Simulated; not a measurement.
# 1T-HgF2 monolayer in a perpendicular field, part 2 of 4

What dipole does a perpendicular field induce in the 1T-HgF2 monolayer, and does the gap follow? A positive field points along +c.

Plane-wave DFT, PBE-D3(BJ), built-in PAW (the session's first sound run).

So far, gap on the k-mesh (eV): step 2 (relaxing the slab) 1.86.

## 3. Single point, field 0, start network

A sawtooth potential applies the field, turning back in the middle of the vacuum. With the dipole correction the typed value is the field outside the slab. The induced dipole is small, so the SCF threshold is tight.

The cell differs from the one that the last finished run ended in (c 35.393 → 20.029 Å).

input.yaml reads:

```yaml
crystal:
  lattice:
    - [3.6658962424, 0.0, 0.0]
    - [-1.8329481212, 3.1747592735, 0.0]
    - [0.0, 0.0, 20.0292834572]
  atoms:
    - { symbol: F, position: [0.6666666667, 0.3333333333, 0.4493420855] }
    - { symbol: Hg, position: [0.0, 0.0, 0.5] }
    - { symbol: F, position: [0.3333333333, 0.6666666667, 0.5506579145] }
kpoints:
  mp_grid: { grid: [18, 18, 1] }
  band_path:
    path: [[0, 0, 0], [0.5, 0, 0], [0.33333333, 0.33333333, 0], [0, 0, 0]]
    npoints: 16
hamiltonian:
  xc: pbe
  dispersion: d3bj
scf:
  occupations: { method: fermi_dirac, width: 0.05 }
  convergence: { dr2_threshold: 1.0e-10 }
efield:
  axis: 3
  dipole_correction: true
  ramp_position: 0.97
  ramp_width: 0.06
  amplitude: 0
output:
  dos: { projected: true, e_range: [-6, 5] }
  bader: true
  write_potential: true
  write_density: true
  volumetric_format: npy
  elf: true
```

Command:

```sh
$ dft run input.yaml --threads 2 --pin off --max-ram 3072MiB --backend cpu --events-out ev --progress --plain --runs-dir out
```

Numbers of over 12 decimals in the logs are rounded to 6 here.

Log:

```text
[...]
Crystal: 3 atoms, lattice volume = 233.108 Å³
Basis set: ecut = 420 eV, 4531 PW (Γ)
Bands: 21, of which v1, the nominal top of the filled ones, is band 17 counted from 1 (16 counted from 0)
Symmetry: 6 space group operations
k-points: 37 of 324 (time reversal used)
[...]
SCF iter   1: F=—  HF=-15428.904973 eV  |F-HF|=—  |Δ(HF+E_count)|=         —  Δρ=1.02e-3  dr2=1.17e-3  ethr=1.77e-3  p=0.000 e·Å  D=9.48e-14 V/Å  ΔV_dip=-0.00 eV  dr2_dipole=2.55e-14  V_vac-E_F(+/−)=7.10/7.10 eV  ⟨swp⟩=6.8  Hψ=4043  notcnv=0
efield: sawtooth ramp at fractional position 0.9700 (set: `efield.ramp_position`, or a place that a band, a saddle search or an elastic batch's reference lends), width 0.0600; the density the first Hamiltonian is built on has a dipole p = 0.000 e·Å; the dipole correction subtracts the counter field D = 9.48e-14 V/Å, which shifts the + side's vacuum level by -0.00 eV against the − side's; the planar-averaged density in the ramp window peaks in size at 3.3e-6 e/Å³
[...]
SCF iter   2: F=—  HF=-15428.907583 eV  |F-HF|=—  |Δ(HF+E_count)|=   2.61e-3  Δρ=4.74e-4  dr2=3.36e-4  ethr=3.45e-6  p=-0.000 e·Å  D=-2.03e-8 V/Å  ΔV_dip=0.00 eV  dr2_dipole=4.54e-12  V_vac-E_F(+/−)=7.14/7.14 eV  ⟨swp⟩=2.8  Hψ=1937  notcnv=0
[...]
SCF iter   9: F=-15428.908939 eV  HF=-15428.908939 eV  |F-HF|=5.46e-12  |Δ(HF+E_count)|=   1.91e-9  Δρ=1.88e-7  dr2=5.41e-11  ethr=1.00e-12  p=0.000 e·Å  D=3.68e-7 V/Å  ΔV_dip=-0.00 eV  dr2_dipole=1.03e-12  V_vac-E_F(+/−)=7.20/7.20 eV  ⟨swp⟩=3.8  Hψ=2778  notcnv=0
SCF 1 converged in 9 iterations: F = -15428.908939 eV  dr2 = 5.41e-11
[...]
NSCF: frozen V_eff on 49 k-points
efield: sawtooth ramp at fractional position 0.9700 (kept from the solve that this one continues, or follows in the run), width 0.0600; the density the first Hamiltonian is built on has a dipole p = 0.000 e·Å; the dipole correction subtracts the counter field D = 3.68e-7 V/Å, which shifts the + side's vacuum level by -0.00 eV against the − side's; the planar-averaged density in the ramp window peaks in size at 3.3e-6 e/Å³
[...]
SCF converged after 9 iterations
Free energy (F): -15428.908939 eV
[...]
Internal energy: -15428.908939 eV  (E = F + TS)
E sigma→0 (E₀):  -15428.908939 eV
Fermi energy:    -4.402862 eV
Dipole field:    D = -0.000001 V/Å  (p = -0.000001 e·Å, saw-weighted, corrected)
Work function:   Φ+ = 7.1963 eV   Φ− = 7.1964 eV
Levels:          The Fermi level and band energies are counted from a zero that moves with the ramp; work functions are not
[...]
--- Band table (eV; the first three rows and the last of 37) ---
  k-point 0: bands = [... 13 lower, -7.2916, -6.9276, -5.3901, -5.3901, -3.5297, 1.0618, 2.5414, 3.1122]
  k-point 1: bands = [... 13 lower, -7.1385, -6.9127, -5.4372, -5.4024, -3.4538, 1.1221, 2.5841, 3.1611]
  k-point 2: bands = [... 13 lower, -7.0216, -6.8730, -5.5690, -5.4357, -3.2353, 1.2965, 2.7113, 3.3070]
  k-point 36: bands = [... 13 lower, -7.3474, -7.3474, -6.0031, -6.0031, -0.5027, 4.3704, 4.5735, 4.5735]
--- Bader charges: 3 sites ---
  site symbol  charge [e]  shift [e]
     0      F     -0.6295     0.0011
     1     Hg      1.2590     0.0022
     2      F     -0.6295     0.0011
  estimated error of the sums over rays = 2.8e-4 e
```

Wall time 19 s (2 threads of Intel Xeon Platinum 8375C at 2.90GHz (Ice Lake), shared host); peak memory 0.58 GiB; 38 s of CPU time.

The column dr2 measures how far the density is from self-consistency, as an energy; F and HF (Harris–Foulkes) agree once it is small.

Numbers from this step:

```yaml
dipole_along_the_normal: -1.16e-6 e·Å
gap_along_the_path: 1.860 eV
smallest_direct_gap_along_the_path: 1.860 eV
ionisation_energy_upper_face: 8.183 eV
electron_affinity_upper_face: 6.323 eV
gap_the_smaller_of_path_and_mesh: 1.860 eV
```

Running mean over a fixed 2.5 Å (it still follows the layers) of the planar mean; the ramp of the sawtooth is left out. Electron's electrostatic potential energy less the Fermi level against z:

| z (Å) | electron's electrostatic potential energy less the Fermi level (eV) |
| --- | --- |
| 4 | 7.20 |
| 6 | 7.19 |
| 8 | 4.60 |
| 10 | -4.55 |
| 12 | 4.47 |
| 14 | 7.19 |
| 16 | 7.20 |

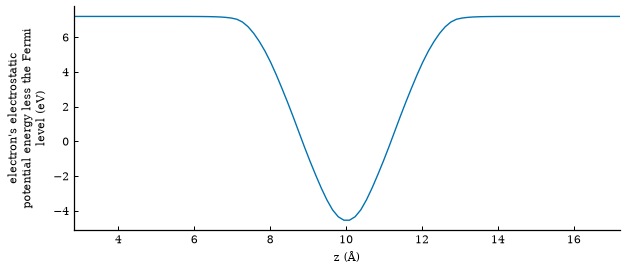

Electron's electrostatic potential energy less the Fermi level, plotted against z.

The density of states has structure finer than the step of the table below, so its rows give means over 0.5 eV, whole bins alone (the curve runs from -6 to 2.85 eV). Peaks (eV: height): -4.84: 12.9, -4.65: 15.7, -4.43: 14.4, -2.88: 21.2, -2.39: 14.5, -1.70: 34.8, -1.15: 13.8.

The density of states by energy, zero at the Fermi level of the run, which the smearing sets inside the gap; means over each step:

| energy (eV) | density of states (states/eV a cell) |
| --- | --- |
| -5.5 | 6.65 |
| -5.0 | 4.84 |
| -4.5 | 6.41 |
| -4.0 | 2.50 |
| -3.5 | 2.62 |
| -3.0 | 5.92 |
| -2.5 | 4.58 |
| -2.0 | 0 |
| -1.5 | 5.04 |
| -1.0 | 2.71 |
| -0.5 | 0 |
| 0.0 | 0 |
| 0.5 | 0 |
| 1.0 | 0.220 |
| 1.5 | 0.355 |
| 2.0 | 0.420 |
| 2.5 | 0.520 |

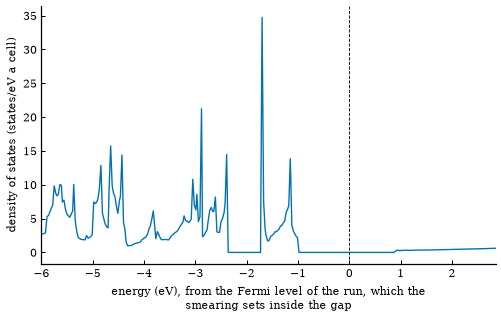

Density of states, plotted against energy.

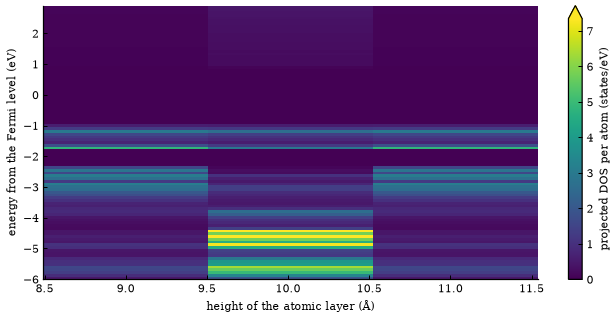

Projected DOS per atom over height of the atomic layer and energy from the Fermi level. Layers: F Hg F from below.

The electronic bands at the labelled points (eV, zero at the Fermi level of the run, which the smearing sets inside the gap):

| point | band 14 | band 15 | band 16 | band 17 | band 18 | band 19 | band 20 | band 21 |
| --- | --- | --- | --- | --- | --- | --- | --- | --- |
| Γ | -2.89 | -2.52 | -0.99 | -0.99 | 0.87 | 5.46 | 6.94 | 7.52 |
| M | -3.53 | -2.71 | -1.69 | -1.14 | 3.60 | 7.23 | 8.38 | 10.03 |
| K | -2.94 | -2.94 | -1.60 | -1.60 | 3.90 | 8.77 | 8.98 | 8.98 |
| Γ | -2.89 | -2.52 | -0.99 | -0.99 | 0.87 | 5.46 | 6.94 | 7.52 |

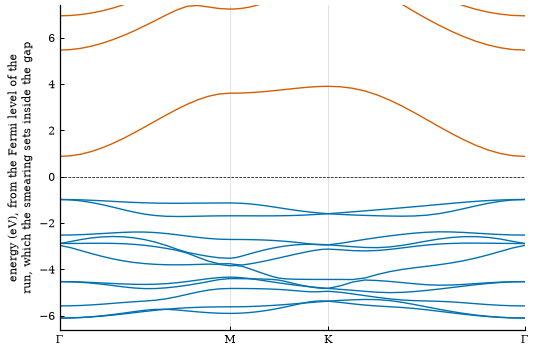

Electronic bands along the path; lines of filled and empty bands in two colours.

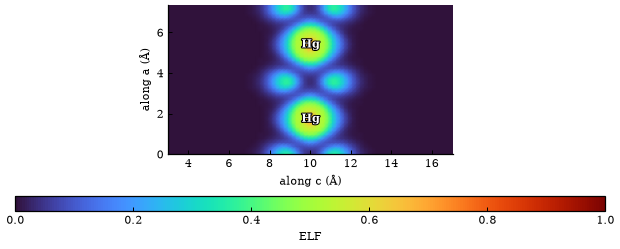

ELF in the ca plane at fractional y = 0.000, with atoms of Hg within 0.2 Å of it. It is the smooth field of the valence electrons, not physical close to the nuclei. The map starts off the cell's origin, so that atoms lie inside it. The far vacuum is left out of the map.

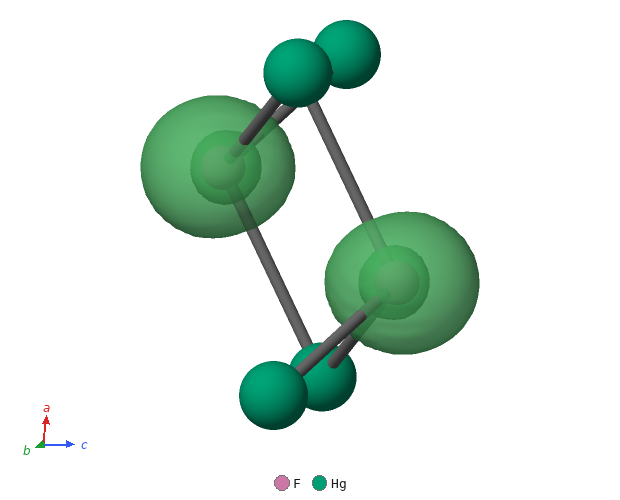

Surface of ELF = 0.75.

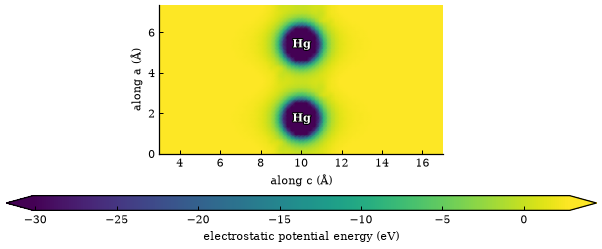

Electrostatic potential energy in the ca plane at fractional y = 0.000, with atoms of Hg within 0.2 Å of it. With pseudopotentials it is smooth inside the atoms' cores, unlike the true potential. The map starts off the cell's origin, so that atoms lie inside it. The far vacuum is left out of the map.

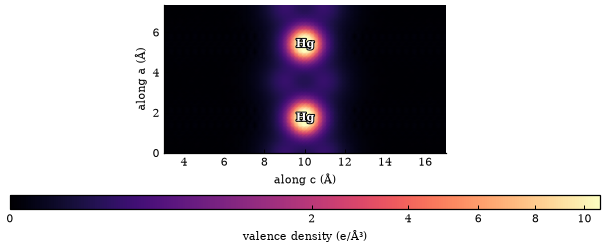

Valence density in the ca plane at fractional y = 0.000, with atoms of Hg within 0.2 Å of it. It is the smooth field of the valence electrons, not physical close to the nuclei. The map starts off the cell's origin, so that atoms lie inside it. The colour scale is stretched toward low values. The far vacuum is left out of the map.

The gap is 1.86 eV, with the valence edge 8.18 eV and the conduction edge 6.32 eV under the upper vacuum level. Spin-orbit coupling, left out in this run, matters for the bands of elements this heavy.

## 4. Atoms held, field 0.05 V/Å

Edit input.yaml of step 3 so:

```diff
@@ -25,6 +25,4 @@
   ramp_width: 0.06
-  amplitude: 0
+  amplitude: 0.05
 output:
-  dos: { projected: true, e_range: [-6, 5] }
-  bader: true
   write_potential: true
@@ -32,2 +30 @@
   volumetric_format: npy
-  elf: true
```

Log:

```text
[...]
Crystal: 3 atoms, lattice volume = 233.108 Å³
Basis set: ecut = 420 eV, 4531 PW (Γ)
Bands: 21, of which v1, the nominal top of the filled ones, is band 17 counted from 1 (16 counted from 0)
Symmetry: 6 space group operations
k-points: 37 of 324 (time reversal used)
[...]
--- Band table (eV; the first three rows and the last of 37) ---
  k-point 0: bands = [... 13 lower, -7.2916, -6.9276, -5.3901, -5.3901, -3.5298, 1.0596, 2.4796, 3.0879]
  k-point 1: bands = [... 13 lower, -7.1387, -6.9126, -5.4372, -5.4025, -3.4539, 1.1198, 2.5233, 3.1298]
  k-point 2: bands = [... 13 lower, -7.0219, -6.8727, -5.5690, -5.4357, -3.2354, 1.2940, 2.6537, 3.2541]
  k-point 36: bands = [... 13 lower, -7.3498, -7.3452, -6.0048, -6.0014, -0.5028, 4.3698, 4.5672, 4.5790]
[key lines of the parts left out:]
SCF converged after 11 iterations
Free energy (F): -15428.909140 eV
Fermi energy:    -4.402911 eV
Dipole field:    D = 0.006271 V/Å  (p = 0.008078 e·Å, saw-weighted, corrected)
```

It took 11 s on 2 threads; peak memory 0.55 GiB; 22 s of CPU time.

The dipole is 0.00808 e·Å, and the gap 1.860 eV.

## 5. Single point, field -0.05 V/Å

Edit input.yaml of step 4 so:

```diff
@@ -25,3 +25,3 @@
   ramp_width: 0.06
-  amplitude: 0.05
+  amplitude: -0.05
 output:
```

Log:

```text
[...]
Crystal: 3 atoms, lattice volume = 233.108 Å³
Basis set: ecut = 420 eV, 4531 PW (Γ)
Bands: 21, of which v1, the nominal top of the filled ones, is band 17 counted from 1 (16 counted from 0)
Symmetry: 6 space group operations
k-points: 37 of 324 (time reversal used)
[...]
--- Band table (eV; the first three rows and the last of 37) ---
  k-point 0: bands = [... 13 lower, -7.2916, -6.9276, -5.3901, -5.3901, -3.5298, 1.0596, 2.4796, 3.0879]
  k-point 1: bands = [... 13 lower, -7.1387, -6.9126, -5.4372, -5.4025, -3.4539, 1.1198, 2.5233, 3.1298]
  k-point 2: bands = [... 13 lower, -7.0219, -6.8727, -5.5690, -5.4357, -3.2354, 1.2940, 2.6537, 3.2541]
  k-point 36: bands = [... 13 lower, -7.3498, -7.3452, -6.0048, -6.0014, -0.5028, 4.3698, 4.5672, 4.5790]
[key lines of the parts left out:]
SCF converged after 11 iterations
Free energy (F): -15428.909140 eV
Fermi energy:    -4.402911 eV
Dipole field:    D = -0.006271 V/Å  (p = -0.008078 e·Å, saw-weighted, corrected)
```

It took 15 s on 2 threads; peak memory 0.55 GiB; 29 s of CPU time.

The dipole is -0.00808 e·Å, and the gap 1.860 eV.

## 6. Atoms held, field 0.1 V/Å

Edit input.yaml of step 5 so:

```diff
@@ -23,5 +23,5 @@
   dipole_correction: true
-  ramp_position: 0.97
-  ramp_width: 0.06
-  amplitude: -0.05
+  ramp_position: 0.9136
+  ramp_width: 0.1727
+  amplitude: 0.1
 output:
```

Log:

```text
[...]
Crystal: 3 atoms, lattice volume = 233.108 Å³
Basis set: ecut = 420 eV, 4531 PW (Γ)
Bands: 21, of which v1, the nominal top of the filled ones, is band 17 counted from 1 (16 counted from 0)
Symmetry: 6 space group operations
k-points: 37 of 324 (time reversal used)
[...]
--- Band table (eV; the first three rows and the last of 37) ---
  k-point 0: bands = [... 13 lower, -7.2918, -6.9274, -5.3901, -5.3901, -3.5300, 1.0528, 2.3545, 3.0616]
  k-point 1: bands = [... 13 lower, -7.1393, -6.9122, -5.4372, -5.4024, -3.4541, 1.1129, 2.3995, 3.1016]
  k-point 2: bands = [... 13 lower, -7.0229, -6.8720, -5.5690, -5.4357, -3.2356, 1.2865, 2.5340, 3.2208]
  k-point 36: bands = [... 13 lower, -7.3523, -7.3431, -6.0065, -5.9996, -0.5030, 4.3679, 4.5604, 4.5839]
[key lines of the parts left out:]
SCF converged after 11 iterations
Free energy (F): -15428.909746 eV
Fermi energy:    -4.403006 eV
Dipole field:    D = 0.012541 V/Å  (p = 0.016156 e·Å, saw-weighted, corrected)
```

It took 13 s on 2 threads; peak memory 0.55 GiB.

The dipole is 0.0162 e·Å, and the gap 1.860 eV.

## 7. Single point, field 0.2 V/Å

Edit input.yaml of step 6 so:

```diff
@@ -25,3 +25,3 @@
   ramp_width: 0.1727
-  amplitude: 0.1
+  amplitude: 0.2
 output:
```

Log:

```text
[...]
Crystal: 3 atoms, lattice volume = 233.108 Å³
Basis set: ecut = 420 eV, 4531 PW (Γ)
Bands: 21, of which v1, the nominal top of the filled ones, is band 17 counted from 1 (16 counted from 0)
Symmetry: 6 space group operations
k-points: 37 of 324 (time reversal used)
[...]
--- Band table (eV; the first three rows and the last of 37) ---
  k-point 0: bands = [... 13 lower, -7.2928, -6.9268, -5.3902, -5.3902, -3.5311, 1.0229, 1.9903, 2.9059]
  k-point 1: bands = [... 13 lower, -7.1419, -6.9109, -5.4373, -5.4026, -3.4552, 1.0820, 2.0373, 2.9474]
  k-point 2: bands = [... 13 lower, -7.0271, -6.8692, -5.5691, -5.4358, -3.2367, 1.2529, 2.1779, 3.0704]
  k-point 36: bands = [... 13 lower, -7.3580, -7.3397, -6.0099, -5.9962, -0.5038, 4.3599, 4.5443, 4.5914]
[key lines of the parts left out:]
SCF converged after 11 iterations
Free energy (F): -15428.912170 eV
Fermi energy:    -4.403646 eV
Dipole field:    D = 0.025084 V/Å  (p = 0.032315 e·Å, saw-weighted, corrected)
```

Run time: 11 s. Hardware: 2 threads; peak memory 0.55 GiB; 21 s of CPU time.

The dipole is 0.0323 e·Å, and the gap 1.859 eV.

## 8. Atoms held, field 0.3 V/Å

Edit input.yaml of step 7 so:

```diff
@@ -23,6 +23,8 @@
   dipole_correction: true
-  ramp_position: 0.9136
-  ramp_width: 0.1727
-  amplitude: 0.2
+  ramp_position: 0.91
+  ramp_width: 0.1799
+  amplitude: 0.3
 output:
+  dos: { projected: true, e_range: [-6, 5] }
+  bader: true
   write_potential: true
@@ -30 +32,2 @@
   volumetric_format: npy
+  elf: true
```

Log:

```text
[...]
Crystal: 3 atoms, lattice volume = 233.108 Å³
Basis set: ecut = 420 eV, 4531 PW (Γ)
Bands: 21, of which v1, the nominal top of the filled ones, is band 17 counted from 1 (16 counted from 0)
Symmetry: 6 space group operations
k-points: 37 of 324 (time reversal used)
[...]
k-point 2: bands = [... 13 lower, -7.0339, -6.8650, -5.5694, -5.4362, -3.2387, 1.1797, 1.7899, 2.8831]
  k-point 36: bands = [... 13 lower, -7.3645, -7.3370, -6.0134, -5.9929, -0.5052, 4.3463, 4.5250, 4.5957]
--- Bader charges: 3 sites ---
  site symbol  charge [e]  shift [e]
     0      F     -0.6371     0.0011
     1     Hg      1.2588     0.0022
     2      F     -0.6217     0.0011
  estimated error of the sums over rays = 2.7e-4 e
[key lines of the parts left out:]
SCF converged after 11 iterations
Free energy (F): -15428.916210 eV
Fermi energy:    -4.404777 eV
Dipole field:    D = 0.037634 V/Å  (p = 0.048482 e·Å, saw-weighted, corrected)
```

It took 21 s on 2 threads; peak memory 0.55 GiB.

The dipole is 0.0485 e·Å, and the gap 1.858 eV.

## 9. Response, atoms held

This step: plane-wave DFT, PBE-D3(BJ), built-in PAW; response to a field along the normal, atoms held.

The dipoles give the slope, and the difference of two potentials shows where the field is screened.

Numbers from this step:

```
equivalent conductor thickness p/(ε₀AE) : 2.512 Å
distance between the outer atoms        : 2.029 Å
```

Table of dipole of the cell by applied field:

| applied field (V/Å) | dipole of the cell (e·Å) |
| --- | --- |
| -0.050 | -0.00808 |
| 0.000 | -1.2e-6 |
| 0.050 | 0.00808 |
| 0.100 | 0.0162 |
| 0.200 | 0.0323 |
| 0.300 | 0.0485 |

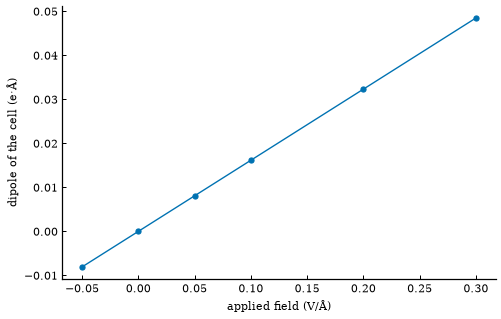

Dipole of the cell, plotted against applied field.

Local field over the applied field, running mean. From the potentials at -0.05 and 0.05 V/Å; running mean over 2.5 Å. Local field over applied field against z:

| z (Å) | local field over applied field |
| --- | --- |
| 5 | 1.000 |
| 6 | 0.996 |
| 7 | 0.951 |
| 8 | 0.749 |
| 9 | 0.434 |
| 10 | 0.258 |
| 11 | 0.425 |
| 12 | 0.740 |
| 13 | 0.948 |
| 14 | 0.996 |
| 15 | 1.000 |
| 16 | 1.000 |

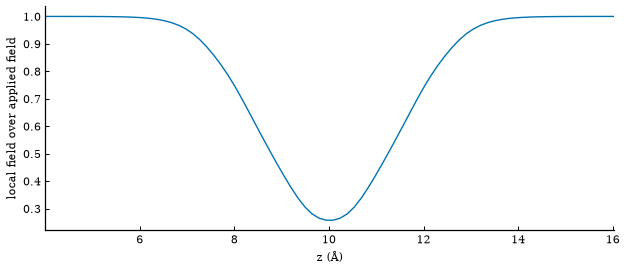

Local field over applied field, plotted against z.

The induced electron density oscillates, so the rows of the table below give means over windows of 1 Å about each position, cut where the curve ends. Its maxima inside the range that stand out by 2 % of the span (Å: e/Å³ per V/Å): 8.5: 0.00312, 9.2: 0.00298, 10.2: 8.0e-5, 11.1: -0.00193. Its minima: 8.9: 0.00193, 9.8: -8.0e-5, 10.8: -0.00298, 11.6: -0.00312.

Electrons, planar mean, per unit field. Induced electron density against z; means over each step:

| z (Å) | induced electron density (e/Å³ per V/Å) |
| --- | --- |
| 5 | 1.1e-6 |
| 6 | 1.9e-5 |
| 7 | 2.6e-4 |
| 8 | 0.00193 |
| 9 | 0.00234 |
| 10 | 1.5e-5 |
| 11 | -0.00227 |
| 12 | -0.00199 |
| 13 | -2.8e-4 |
| 14 | -2.0e-5 |
| 15 | -1.2e-6 |
| 16 | -1.1e-7 |

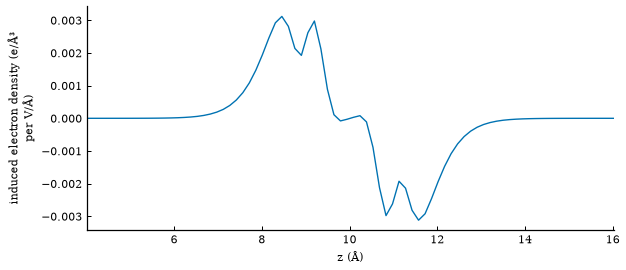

Induced electron density against z.

The smaller of the gaps on the path and on the k-mesh, counted as 0 under 0.03 eV. The gap stays at 1.86 eV for applied field from -0.05 to 0.3 V/Å.

By hand: between -0.05 and 0.05 V/Å the dipole changes by 0.01616 e·Å, a slope of 0.1616 e·Å²/V. A perfect conductor of thickness t has p = ε₀AEt, so t = 180.95 × 0.1616 / 11.638 = 2.51 Å (e/ε₀ = 180.95 V·Å, A in Å²).

The induced dipole is that of a conductor 2.51 Å thick.

(Continued in part 3 of 4.)

[Logs are printed without paths, hosts, clocks, repeated set-up lines and the standing remarks that a program may print on its own settings, such as how far it seeks lower states.]

[Hosts, paths, dates, database ids (printed as entryN), source tags and the programs' standing remarks are cut or masked in the printed files.]

[Maps of the electrostatic potential energy from the program leave out the sawtooth potential of an applied field or a dipole correction, so their vacuum need not be flat; planar profiles and work functions include it.]
